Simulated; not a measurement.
Run report: W, single-point calculation

W (2 atoms in the cell), set up with DFT, PBEsol, all-electron LAPW, scalar-relativistic.

The structure was built on a prototype by a generator; it need not be a known phase. It belongs to a series of runs on one base structure; here: shortest bond scaled by 0.58, LAPW.

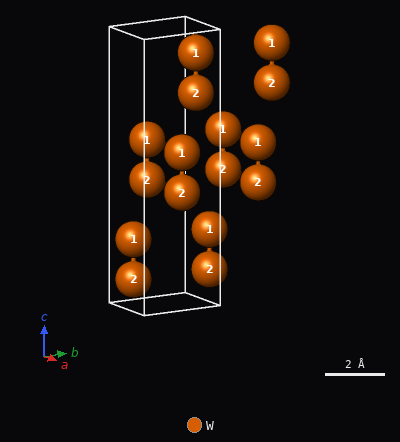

*The input geometry (ball-and-stick view of the cell 3 times as large as that of the calculation, set on its symmetry axes, repeated 1 × 2 × 1, seen slightly off an axis; atoms are numbered from 1 in the order of the input). An atom can appear more than once, as a periodic image.*

Near neighbours in the periodic cell (some may lie outside the picture): W has 1 W at 1.37 Å.

Input:
```yaml
crystal:
  lattice:
    - [0.0, 2.7225927735, 2.7225927735]
    - [2.7225927735, 0.0, 2.7225927735]
    - [2.7225927735, 2.7225927735, 0.0]
  atoms:
    - { symbol: W, position: [-0.2825, -0.0725, -0.0725] }
    - { symbol: W, position: [0.2825, 0.0725, 0.0725] }
kpoints:
  mp_grid: { grid: [10, 10, 10] }
scf:
  occupations: { method: fermi_dirac, width: 0.05 }
hamiltonian:
  xc: pbesol
  pseudopotentials: { kind: all_electron, lapw: { basis_error: 0.001 } }
output:
  forces: true
  stress: true
  eigenvalues: true
  populations: true
```

Run as:
```bash
dft run input.yaml --threads 1 --pin off --max-ram 2048MiB --backend cpu --events-out ev --progress --plain --runs-dir out
```

Output:
```
W: projections on atomic orbitals take those of the free atom 1s2 2s2 2p6 3s2 3p6 3d10 4s2 4p6 4d10 4f14 5s2 5p6 5d4 6s2, of charge +0.00 (hamiltonian.pseudopotentials.projection_atoms)
LAPW: plane waves up to 20.517 Å⁻¹, error target 1.0e-3 eV per atom; small_component_spin mean_spin; W in spheres of 0.684 Å, 56 of its electrons in bands, Dirac shells [] (how accurate: hamiltonian.pseudopotentials.lapw.basis_error, Limitations)
Engine: dft, x86_64-unknown-linux-gnu
Pseudopotentials: kind: all_electron
Pseudopotential: W, LAPW, valence charge 56, lapw/all_electron/scalar/gaussian/W, Koelling and Harmon's equation, gaussian nucleus
Functional definition: PBEsol
  exchange = pbesol_x
  correlation = pbesol_c
Error: memory limit exceeded: the `scf loop` phase needs 3.71 GiB against the run's memory maximum of 2.00 GiB; largest carriers: full-potential basis 1.98 GiB, wavefunctions 0.75 GiB, unmodelled-tail allowance 0.28 GiB, full-potential states 0.26 GiB, full-potential band sums 0.20 GiB; a smaller basis.ecutwfc or, where none is typed, a larger hamiltonian.pseudopotentials.lapw.basis_error lowers the `full-potential` rows, and so do fewer k-points and bands; a spill directory would not be enough: with 116 of 116 wavefunction blocks spilled the largest phase would still need 2.97 GiB
with nothing else changed it takes a maximum of at least 3.71 GiB, with nothing to spare, and 4.08 GiB leaves up to a tenth: --max-ram 4.08GiB where that set the maximum, else more of the term that did, and with no share typed, where 4.08 GiB is over 0.88 of the host's memory or its container's limit, a share of 0.88 or more that holds the maximum too (--max-ram-frac F), where one does; The budget is ten elevenths of this run's memory maximum, which was set by `override`, `--max-ram`. Only more of that lifts it, as far as the next of its terms, where there is one: `probe`, the memory found free on the host or within its container's limit (plus what this process already holds); `hard-limit-fraction`, `--max-ram-frac`'s share of the host's memory or its container's limit, at most the whole. Or run on fewer --threads (every phase holds memory for each worker), or reduce the deck (k-points, bands, cutoff, basis.xc_grid; a resume cannot: its deck is fixed); --dry-run prints the memory plan (there is none under scf.eigensolver.kind: dense, nor of a phonons: deck that is refused for the q-mesh of its integrals; under relax.cell it leaves out what runs after the relaxation; the manual's page Python interface lists what else it leaves out, under The engine at run.memory_plan())
```

What the run reported:

| quantity | value |
| --- | --- |
| outcome | refused by the program |
| space group (tolerance 0.01 Å) | R-3m (166) |
| hardware | 1 thread of Intel Xeon (Sapphire Rapids), 32 GiB of memory available, shared host |

The program refused the input: “memory limit exceeded: the `scf loop` phase needs 3.71 GiB against the run's memory maximum of 2.00 GiB; largest carriers: full-potential basis 1.98 GiB, wavefunctions 0.75 GiB, unmodelled-tail allowance 0.28 GiB, full-potential states 0.26 GiB, full-potential band sums 0.20 GiB …”

Timing: the run behind this (2 atoms in its input) lasted 0.86 s of wall time on one thread of Intel Xeon Platinum 8488C (Sapphire Rapids). The machine was shared with other jobs. The program was a development build.
